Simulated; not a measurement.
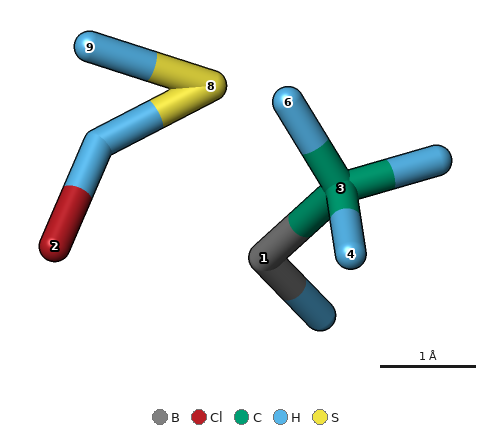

The starting structure (stick view, seen at a tilt; atoms are numbered from 1 in the order of the input). Bond lengths as drawn: B–C 1.60 Å, B–H 1.19 Å, Cl–H 1.34 Å, C–H 1.11 Å and H–S 1.38 to 1.40 Å.

# Run report: CH6BClS, geometry relaxation

The run: geometry relaxation of CH6BClS. Method and program: RKS PBE-D4/6-31G*.

The input holds or restrains some coordinates. It belongs to a series of runs on one base structure; here: pulled along the bonds that form and break, towards end A. Figures and captions count atoms from 1; the log counts them from 0 in places.

Input file
```yaml
crystal:
  periodic: [false, false, false]
  atoms:
    - { symbol: B, position_ang: [0.0, 0.0, 0.0] }
    - { symbol: Cl, position_ang: [0.0, 0.0, 2.21] }
    - { symbol: C, position_ang: [1.3856, 0.0, -0.8] }
    - { symbol: H, position_ang: [1.7152, -1.0462, -0.9702] }
    - { symbol: H, position_ang: [1.2491, 0.508, -1.7774] }
    - { symbol: H, position_ang: [2.1552, 0.5381, -0.2082] }
    - { symbol: H, position_ang: [-1.0305, 0.0, -0.595] }
    - { symbol: S, position_ang: [0.0982, 2.076, 0.6906] }
    - { symbol: H, position_ang: [0.6507, 2.1151, 1.9763] }
    - { symbol: H, position_ang: [0.0608, 1.2857, 1.8263] }
basis:
  gaussian: { orbitals: "6-31G*" }
hamiltonian:
  xc: pbe
  dispersion: d4
relax:
  f_tol: 0.15
  max_steps: 25
  restrain:
    - { distance: [0, 7], at: 3.09, k: 30.0 }
    - { distance: [9, 1], at: 2.57, k: 30.0 }
    - { distance: [0, 1], at: 1.86, k: 30.0 }
    - { distance: [9, 7], at: 1.4, k: 30.0 }
```

Launch command:
```bash
dft run input.yaml --threads 1 --pin off --max-ram 2048MiB --backend cpu --events-out ev --progress --plain --runs-dir out
```

Log
```
The last accepted step is kept in [file] (removed where the run ends without a failure and the disk answers)
Engine: dft, aarch64-unknown-linux-gnu
Functional definition: PBE
  parameter kappa = 0.804
  parameter beta = 0.06672455060314922
  exchange = pbe_x(kappa = kappa, mu = beta*pi^2/3)
  correlation = pbe_c(beta = beta)
1021 factors; their error is unknown
mean field evaluation 1: about -25145.8269 eV, gradient 4.7e1 eV
mean field evaluation 2: about -25137.5714 eV, gradient 6.9e1 eV
mean field evaluation 4: about -25151.3353 eV, gradient 5.2e0 eV
mean field evaluation 8: about -25151.4227 eV, gradient 1.0e-1 eV
mean field evaluation 16: about -25151.3651 eV, gradient 2.3e-4 eV
mean field -25151.36511099 eV, -924.2956196213 hartree, gradient 2.5e-5 eV, S^2 0.000000; 0 other end points of the search recorded, 0 dependent functions left out
the calculation of the forces begins
reference -25151.36513888 eV, -924.2956206462 hartree; 25, 25 occupied and 55, 55 virtual orbitals, 1021 factors
relax step   1: F+E_penalty+E_count = -25151.59718182 eV  Δ(F+E_penalty+E_count) = +0.000e0 eV  max|allowed force component| = 7.865e0 eV/Å  E_restraint = 36.56861044 eV  max|allowed force component, restraints' pulls added| = 4.310e1 eV/Å  Δτ_max = 0.0000 Å  (28 SCF iters, accepted)
  distance B 0 - S 7 = 2.1901 Å
  distance H 9 - Cl 1 = 1.3431 Å
  distance B 0 - Cl 1 = 2.2100 Å
  distance H 9 - S 7 = 1.3841 Å
these checks for a lower state are left out or cut short: starts, cluster_reference, orbital_swaps, neighbouring_geometries, increment
1021 factors; their error is unknown
mean field -25152.61839307 eV, -924.3416768882 hartree, gradient 1.2e-5 eV, S^2 0.000000; 0 other end points of the search recorded, 0 dependent functions left out
[... from here on the field's lines of each further geometry are left out, up to the last ...]
relax step   2: F+E_penalty+E_count = -25152.84381392 eV  Δ(F+E_penalty+E_count) = -1.247e0 eV  max|allowed force component| = 2.969e0 eV/Å  E_restraint = 20.00093663 eV  max|allowed force component, restraints' pulls added| = 2.954e1 eV/Å  Δτ_max = 0.1948 Å  (34 SCF iters, accepted)
relax step   3: F+E_penalty+E_count = -25153.13030367 eV  Δ(F+E_penalty+E_count) = -2.865e-1 eV  max|allowed force component| = 2.739e0 eV/Å  E_restraint = 8.43988832 eV  max|allowed force component, restraints' pulls added| = 1.852e1 eV/Å  Δτ_max = 0.1949 Å  (33 SCF iters, accepted)
relax step   4: F+E_penalty+E_count = -25153.49799611 eV  Δ(F+E_penalty+E_count) = -3.677e-1 eV  max|allowed force component| = 2.986e0 eV/Å  E_restraint = 2.20188188 eV  max|allowed force component, restraints' pulls added| = 9.197e0 eV/Å  Δτ_max = 0.1949 Å  (35 SCF iters, accepted)
relax step   5: F+E_penalty+E_count = -25154.46109091 eV  Δ(F+E_penalty+E_count) = -9.631e-1 eV  max|allowed force component| = 2.324e0 eV/Å  E_restraint = 0.09443813 eV  max|allowed force component, restraints' pulls added| = 2.505e0 eV/Å  Δτ_max = 0.1949 Å  (33 SCF iters, accepted)
relax step   6: F+E_penalty+E_count = -25155.55769339 eV  Δ(F+E_penalty+E_count) = -1.097e0 eV  max|allowed force component| = 2.332e0 eV/Å  E_restraint = 0.01315191 eV  max|allowed force component, restraints' pulls added| = 2.628e0 eV/Å  Δτ_max = 0.1950 Å  (33 SCF iters, accepted)
relax step   7: F+E_penalty+E_count = -25156.20089405 eV  Δ(F+E_penalty+E_count) = -6.432e-1 eV  max|allowed force component| = 1.542e0 eV/Å  E_restraint = 0.02099027 eV  max|allowed force component, restraints' pulls added| = 1.754e0 eV/Å  Δτ_max = 0.1987 Å  (27 SCF iters, accepted)
relax step   8: F+E_penalty+E_count = -25156.33760716 eV  Δ(F+E_penalty+E_count) = -1.367e-1 eV  max|allowed force component| = 8.533e-1 eV/Å  E_restraint = 0.01252018 eV  max|allowed force component, restraints' pulls added| = 7.474e-1 eV/Å  Δτ_max = 0.2000 Å  (26 SCF iters, accepted)
relax step   9: F+E_penalty+E_count = -25156.36213119 eV  Δ(F+E_penalty+E_count) = -2.452e-2 eV  max|allowed force component| = 6.697e-1 eV/Å  E_restraint = 0.00946186 eV  max|allowed force component, restraints' pulls added| = 5.804e-1 eV/Å  Δτ_max = 0.2000 Å  (27 SCF iters, accepted)
relax step  10: F+E_penalty+E_count = -25156.37864122 eV  Δ(F+E_penalty+E_count) = -1.651e-2 eV  max|allowed force component| = 7.334e-1 eV/Å  E_restraint = 0.01238351 eV  max|allowed force component, restraints' pulls added| = 1.912e-1 eV/Å  Δτ_max = 0.1998 Å  (26 SCF iters, accepted)
the calculation of the forces begins
reference -25156.18983575 eV, -924.4729249858 hartree; 25, 25 occupied and 55, 55 virtual orbitals, 1021 factors
relax step  11: F+E_penalty+E_count = -25156.38822656 eV  Δ(F+E_penalty+E_count) = -9.585e-3 eV  max|allowed force component| = 6.880e-1 eV/Å  E_restraint = 0.01295100 eV  max|allowed force component, restraints' pulls added| = 3.296e-2 eV/Å  Δτ_max = 0.0850 Å  (27 SCF iters, accepted)
  distance B 0 - S 7 = 3.0854 Å
  distance H 9 - Cl 1 = 2.5751 Å
  distance B 0 - Cl 1 = 1.8371 Å
  distance H 9 - S 7 = 1.3829 Å
1021 factors; their error is unknown
mean field evaluation 96: about -25156.1898 eV, gradient 9.5e-6 eV
```

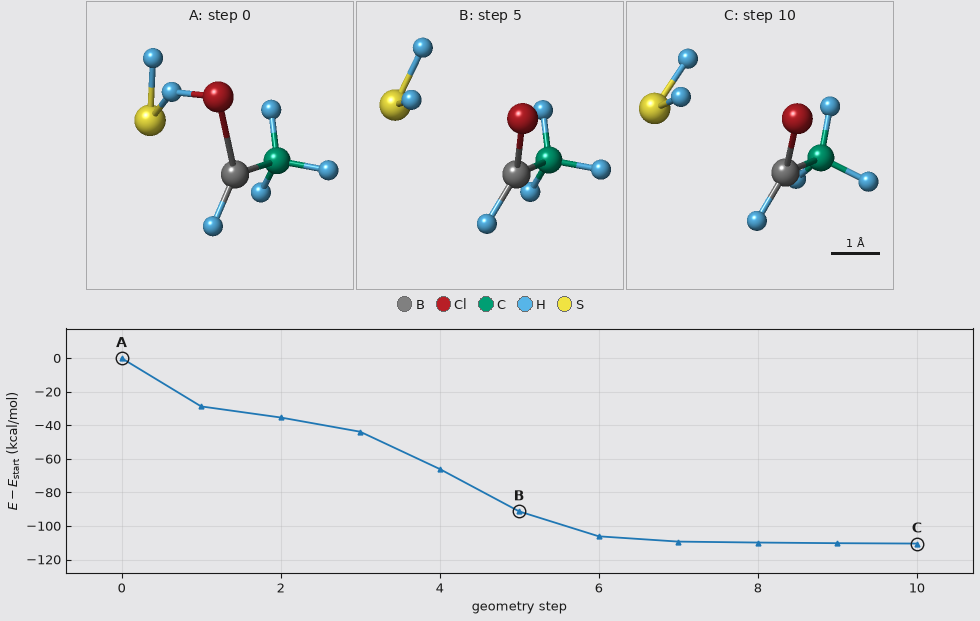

Frames of the restrained relaxation (ball-and-stick view, seen at a tilt) above the curves, on which the letters mark them (the first geometry is step 0 here and step 1 in the log).

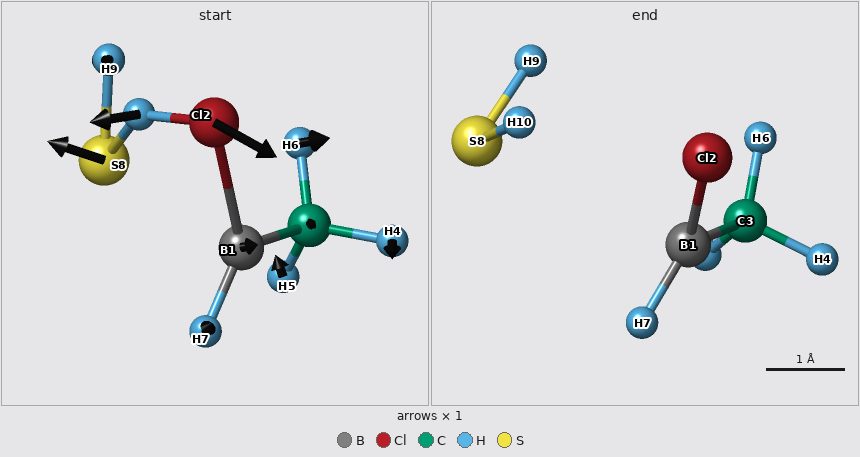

Before (left) and after (right) the restrained relaxation, at one scale (ball-and-stick view, seen at a tilt). The black arrows give the displacements, at true length. The largest move after the best rigid fit is that of Cl2, 0.93 Å. Largest moves by element: Cl 0.93 Å, H 0.90 Å, S 0.80 Å, B 0.24 Å, C 0.12 Å. Among the contacts that change: Cl2–H10 1.343 → 2.575 Å, B1–Cl2 2.210 → 1.837 Å, B1–C3 1.600 → 1.559 Å, S8–H9 1.400 → 1.359 Å. Bonds break: Cl2–H10 (1.34 → 2.58 Å). Among the angles that change: H9–S8–H10 43.4° → 91.4°, C3–B1–H7 120.0° → 126.0°, Cl2–B1–H7 120.0° → 114.1°. Over 10 geometry steps the energy falls by 110.5 kcal/mol. Largest force component: 7.9 eV/Å at the start, 0.69 eV/Å at the end. (Atoms are counted from 1 in the order of the input.)

```
mean field -25156.18980651 eV, -924.4729239114 hartree, gradient 9.5e-6 eV, S^2 0.000000; 1 other end points of the search recorded, 0 dependent functions left out
the calculation of the forces begins
reference -25156.18983575 eV, -924.4729249858 hartree; 25, 25 occupied and 55, 55 virtual orbitals, 1021 factors
Total energy: -25156.38825580 eV, -924.4802167882 hartree
Atom 0 at     0.067722    -0.195290     0.040114 Å, force     0.009068    -0.100363     0.687970 eV/Å
Atom 1 at     0.033946    -0.804261     1.772982 Å, force     0.036189     0.048631    -0.630495 eV/Å
Atom 2 at     1.432628    -0.107638    -0.708533 Å, force    -0.015306    -0.014706    -0.002958 eV/Å
Atom 3 at     1.602319    -1.094850    -1.187967 Å, force     0.001223    -0.006486     0.002486 eV/Å
Atom 4 at     1.413992     0.633430    -1.524030 Å, force    -0.006199     0.019586    -0.004017 eV/Å
Atom 5 at     2.297949     0.077145    -0.051910 Å, force     0.007937    -0.000940    -0.001549 eV/Å
Atom 6 at    -1.016421    -0.063935    -0.454876 Å, force    -0.017984    -0.004209    -0.019083 eV/Å
Atom 7 at    -0.184897     2.699333     1.077983 Å, force    -0.088396    -0.473183     0.295267 eV/Å
Atom 8 at     1.133627     2.626438     1.399971 Å, force     0.008418     0.027651    -0.003795 eV/Å
Atom 9 at    -0.496566     1.706327     1.988666 Å, force     0.065051     0.504019    -0.323826 eV/Å
Dipole moment:     0.286299     0.070051    -0.115760 e Å
```

Trajectory as extended XYZ (Å, eV, eV/Å), 11 frames, from step=1 to step=11
```
10
Properties=species:S:1:pos:R:3:forces:R:3 step=1 energy=-25151.59718
B     0.0000    0.0000    0.0000    1.7190   3.0847   0.2259
Cl    0.0000    0.0000    2.2100   -0.4848  -7.8649   2.1241
C     1.3856    0.0000   -0.8000    0.0385  -1.3210   1.2143
H     1.7152   -1.0462   -0.9702    0.2328   0.1501  -0.3112
H     1.2491    0.5080   -1.7774   -0.1425  -0.0952   0.2506
H     2.1552    0.5381   -0.2082   -0.0018  -0.3237  -0.4131
H    -1.0305    0.0000   -0.5950   -0.7318  -0.5500   0.7614
S     0.0982    2.0760    0.6906   -0.2155   5.5384  -4.5016
H     0.6507    2.1151    1.9763    1.4513   1.8684  -1.2038
H     0.0608    1.2857    1.8263   -1.8652  -0.4868   1.8534
10
Properties=species:S:1:pos:R:3:forces:R:3 step=2 energy=-25152.84381
B     0.0052   -0.1103    0.0273    1.1195   2.7149   0.2979
Cl   -0.0102   -0.1929    2.1850   -0.1400  -2.9687  -0.7705
C     1.3843   -0.0110   -0.7910   -0.2795  -0.8078   1.0105
H     1.7193   -1.0468   -0.9740    0.3831  -0.0692  -0.2811
H     1.2467    0.5059   -1.7721   -0.2052  -0.2556   0.4763
H     2.1551    0.5349   -0.2107   -0.0261  -0.3675  -0.2530
H    -1.0332   -0.0066   -0.5853   -0.3086  -0.6084   0.8999
S     0.1015    2.2578    0.7003   -0.2436   2.5884  -1.7110
H     0.6674    2.1373    1.9698    1.8392   1.9086  -0.2718
H     0.0482    1.4083    1.8031   -2.1389  -2.1345   0.6029
10
Properties=species:S:1:pos:R:3:forces:R:3 step=3 energy=-25153.13030
B     0.0075   -0.2149    0.0630    0.6916   2.5027   0.1717
Cl   -0.0125   -0.3800    2.1303   -0.0112  -1.2836  -1.9730
C     1.3789   -0.0177   -0.7811   -0.5258  -0.6912   0.9167
H     1.7234   -1.0476   -0.9759    0.4781  -0.1289  -0.2608
H     1.2439    0.5025   -1.7662   -0.3027  -0.3495   0.6360
H     2.1545    0.5311   -0.2118   -0.0483  -0.3756  -0.1150
H    -1.0322   -0.0131   -0.5744    0.0915  -0.8064   1.0753
S     0.1052    2.4007    0.7132   -0.0469   1.6262  -0.7940
H     0.6882    2.1578    1.9714    2.4130   2.1282   0.1400
H     0.0276    1.5580    1.7841   -2.7393  -2.6220   0.2031
10
Properties=species:S:1:pos:R:3:forces:R:3 step=4 energy=-25153.49800
B     0.0101   -0.2926    0.0960    0.4542   2.3788  -0.1956
Cl   -0.0082   -0.5560    2.0467    0.0289  -0.4824  -2.1746
C     1.3704   -0.0278   -0.7679   -0.5674  -0.6627   0.8038
H     1.7313   -1.0503   -0.9789    0.4903  -0.1225  -0.2190
H     1.2373    0.4953   -1.7543   -0.3878  -0.3854   0.7178
H     2.1529    0.5243   -0.2119   -0.0685  -0.3706  -0.0082
H    -1.0278   -0.0290   -0.5555    0.3018  -0.9389   1.1604
S     0.1137    2.5295    0.7225    0.3072   0.9283   0.0238
H     0.7284    2.1920    1.9733    2.4269   1.9288  -0.1945
H    -0.0237    1.6913    1.7825   -2.9855  -2.2734   0.0860
10
Properties=species:S:1:pos:R:3:forces:R:3 step=5 energy=-25154.46109
B     0.0179   -0.3141    0.0945    0.4405   1.6580  -0.3098
Cl    0.0137   -0.7048    1.9228    0.0026  -0.1070  -1.4647
C     1.3664   -0.0520   -0.7502   -0.4476  -0.4112   0.3962
H     1.7527   -1.0612   -0.9861    0.3528  -0.0920  -0.1173
H     1.2168    0.4780   -1.7254   -0.2966  -0.3234   0.5587
H     2.1512    0.5055   -0.2065   -0.0535  -0.3151   0.0892
H    -1.0290   -0.0729   -0.5150    0.1828  -0.6941   0.8267
S     0.1400    2.6532    0.7522    0.4841  -0.4777   1.7476
H     0.8204    2.2509    1.9614    1.6595   1.4412  -0.9888
H    -0.1660    1.7941    1.8048   -2.3244  -0.6788  -0.7378
10
Properties=species:S:1:pos:R:3:forces:R:3 step=6 energy=-25155.55769
B     0.0318   -0.2739    0.0740    0.2981   0.5999   0.0807
Cl    0.0296   -0.7609    1.8456    0.0106   0.0128  -0.8982
C     1.3700   -0.0739   -0.7425   -0.1873  -0.0996   0.0673
H     1.7738   -1.0741   -0.9947    0.1299  -0.0418  -0.0151
H     1.1975    0.4618   -1.7000   -0.1032  -0.1754   0.2453
H     2.1531    0.4796   -0.1971    0.0014  -0.2117   0.0905
H    -1.0380   -0.1184   -0.4757    0.0153  -0.2651   0.4096
S     0.1631    2.7131    0.8387    0.1062  -1.3689   2.3316
H     0.9622    2.3317    1.9288    1.0699   1.1182  -1.0011
H    -0.3587    1.7917    1.7751   -1.3408   0.4315  -1.3106
10
Properties=species:S:1:pos:R:3:forces:R:3 step=7 energy=-25156.20089
B     0.0424   -0.2522    0.0603    0.0614   0.1166   0.3894
Cl    0.0232   -0.7773    1.8109    0.0714  -0.0102  -0.6446
C     1.3734   -0.0836   -0.7405    0.0276  -0.0154  -0.0447
H     1.7832   -1.0804   -0.9993    0.0192  -0.0283   0.0174
H     1.1936    0.4551   -1.6875   -0.0084  -0.0580   0.0435
H     2.1571    0.4584   -0.1869    0.0275  -0.1315   0.0709
H    -1.0432   -0.1346   -0.4476   -0.0386  -0.0605   0.1544
S     0.1524    2.7171    0.9466   -0.1613  -1.1993   1.5417
H     1.1282    2.4326    1.8869    0.1002   0.4967  -0.6450
H    -0.5259    1.7415    1.7095   -0.0989   0.8900  -0.8832
10
Properties=species:S:1:pos:R:3:forces:R:3 step=8 energy=-25156.33761
B     0.0809   -0.2124    0.0564   -0.1281   0.0465   0.6686
Cl    0.0648   -0.7659    1.8046    0.1248  -0.0175  -0.6200
C     1.4117   -0.1215   -0.7536    0.0687   0.0326   0.0212
H     1.7170   -1.1339   -1.0957   -0.0542   0.0712   0.0278
H     1.2680    0.5065   -1.6480    0.0372  -0.0481  -0.0509
H     2.2598    0.2874   -0.1729   -0.0965  -0.1236   0.0031
H    -1.0296   -0.0349   -0.3801    0.1284  -0.0647  -0.0388
S    -0.0011    2.7265    1.0124    0.1011  -0.8375   0.8533
H     1.1297    2.5023    1.7717   -0.2475   0.2429  -0.3972
H    -0.6169    1.7225    1.7577    0.0662   0.6982  -0.4671
10
Properties=species:S:1:pos:R:3:forces:R:3 step=9 energy=-25156.36213
B     0.0686   -0.1610    0.0526    0.3015  -0.6170   0.4927
Cl    0.0781   -0.7799    1.7868   -0.0208   0.1940  -0.6697
C     1.4169   -0.1255   -0.7419   -0.0012   0.2929   0.1529
H     1.6372   -1.1328   -1.1486   -0.1427  -0.0324  -0.0014
H     1.3602    0.5700   -1.5965    0.0278  -0.0469  -0.0214
H     2.2823    0.1410   -0.1140    0.0464   0.0227   0.0089
H    -1.0138   -0.0925   -0.4510   -0.1600   0.1810   0.0748
S    -0.1108    2.7409    1.0830   -0.0776  -0.5920   0.3045
H     1.1436    2.6076    1.6022   -0.0941   0.0320  -0.0679
H    -0.5780    1.7089    1.8797    0.1206   0.5656  -0.2733
10
Properties=species:S:1:pos:R:3:forces:R:3 step=10 energy=-25156.37864
B     0.0785   -0.2038    0.0317   -0.1280   0.0664   0.7334
Cl    0.0295   -0.7413    1.7864    0.1081  -0.0820  -0.6266
C     1.4393   -0.1021   -0.7203   -0.0192  -0.0543   0.0308
H     1.5989   -1.0945   -1.1953    0.0578   0.0475  -0.0222
H     1.4124    0.6406   -1.5358   -0.0250  -0.0421   0.0069
H     2.3071    0.0905   -0.0690    0.0070  -0.0324  -0.0080
H    -1.0089   -0.1089   -0.4682    0.0209  -0.0154  -0.0451
S    -0.1684    2.6890    1.0804   -0.0932  -0.4333   0.3418
H     1.1457    2.5508    1.4106   -0.0719   0.0180  -0.0008
H    -0.5498    1.7564    2.0320    0.1436   0.5276  -0.4102
10
Properties=species:S:1:pos:R:3:forces:R:3 step=11 energy=-25156.38823
B     0.0677   -0.1953    0.0401    0.0091  -0.1004   0.6880
Cl    0.0339   -0.8043    1.7730    0.0362   0.0486  -0.6305
C     1.4326   -0.1076   -0.7085   -0.0153  -0.0147  -0.0030
H     1.6023   -1.0949   -1.1880    0.0012  -0.0065   0.0025
H     1.4140    0.6334   -1.5240   -0.0062   0.0196  -0.0040
H     2.2979    0.0771   -0.0519    0.0079  -0.0009  -0.0015
H    -1.0164   -0.0639   -0.4549   -0.0180  -0.0042  -0.0191
S    -0.1849    2.6993    1.0780   -0.0884  -0.4732   0.2953
H     1.1336    2.6264    1.4000    0.0084   0.0277  -0.0038
H    -0.4966    1.7063    1.9887    0.0651   0.5040  -0.3238
```

Key numbers

| quantity | value |
| --- | --- |
| outcome | converged under the restraints of the input |
| total energy | −25156.3883 eV |
| mean-field energy | −25156.1898 eV |
| largest force (length of the vector) at the end, held atoms and coordinates included | 0.695 eV/Å |
| hardware | 1 thread of Arm Neoverse V2, 24 GiB of memory available, shared host |
| wall time | 32 s |
| peak memory | 0.14 GiB |
